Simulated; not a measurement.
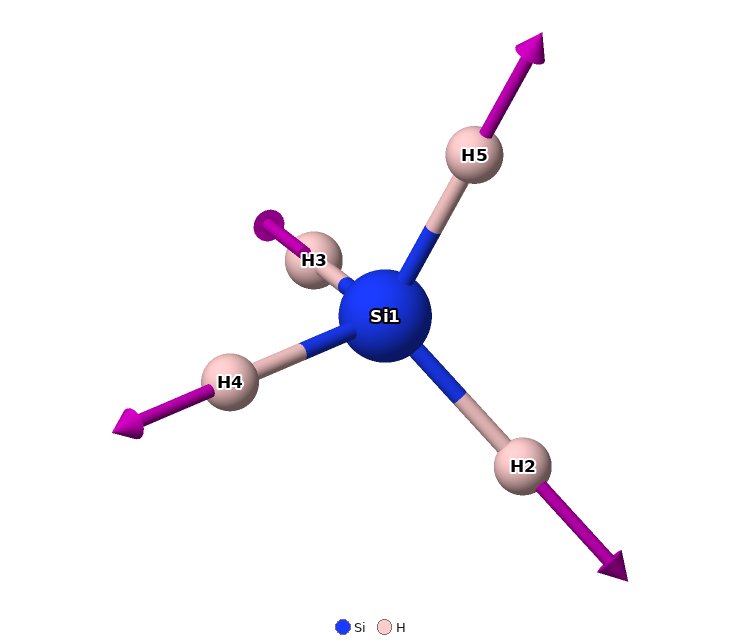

The arrows show one normal mode. Harmonic vibrations computed with RKS PBE0-D4/def2-TZVP at a stationary point of the same level.

Question: Describe the motion.

Answer: Mostly in-phase stretching of 4 Si–H bonds.

Question: At what wavenumber does it lie?

Answer: 2235 cm⁻¹; it is mode 6 of 9 counted from the lowest.

Run time: the PBE0-D4/def2-TZVP vibrational analysis behind this (5 atoms in its input) took 4.4 s on 4 threads of Arm Neoverse V2. The host was shared with other jobs. The program was a development build.
